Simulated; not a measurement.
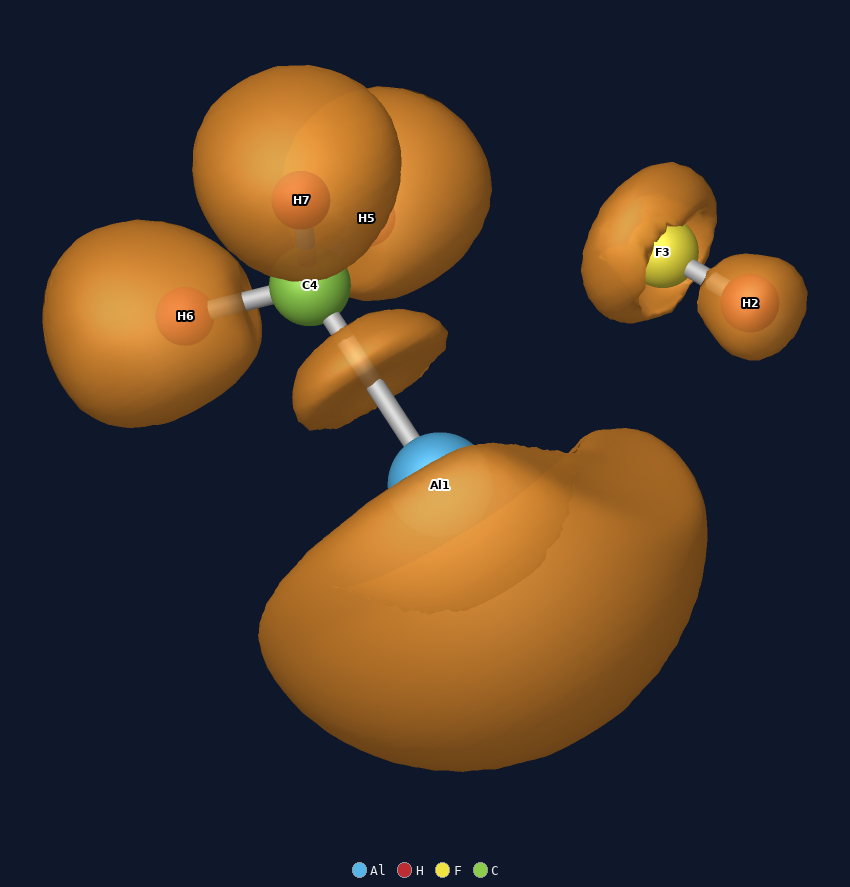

Figure 1: CH₃Al···HF. Isosurface of the electron localisation function at 0.85 (orange), seen at a tilt. Only the valence region is drawn (cores and ρ < 0.01 e/Å³ removed).

Level of theory: RHF/def2-SVP.

| atom | x (Å) | y (Å) | z (Å) |
| --- | --- | --- | --- |
| Al | -1.2224 | 0.5011 | 0.9803 |
| H | 1.9770 | -0.2254 | 0.8860 |
| F | 1.4006 | -0.2992 | 0.1937 |
| C | -1.6766 | 0.0736 | -0.9224 |
| H | -1.6856 | -1.0100 | -1.0996 |
| H | -2.6672 | 0.4551 | -1.2013 |
| H | -0.9494 | 0.5047 | -1.6215 |

Describe the localisation domains.

At this value the surface marks out one region between bonded Al–C atoms (shared pairs), four regions around hydrogen nuclei, one lobe on Al, pointing away from the bonds (lone pairs) and one region wrapped around F (its valence shell).

Values along some short contacts:
Al1···F3 (2.85 Å): the ELF dips to about 0.05 between them. C–Al (2.00 Å): the ELF peaks at about 1 between the atoms; a shared but strongly polarised pair.

Cost: the run behind this (7 atoms in its input) took 20 s of wall time on one thread of Arm Neoverse V1, with a peak memory of 0.12 GiB. The command was `dft run input.yaml --threads 1 --pin off --max-ram 2048MiB --backend cpu --events-out ev --progress --plain --runs-dir out`. The host was shared, and the program was a development build.
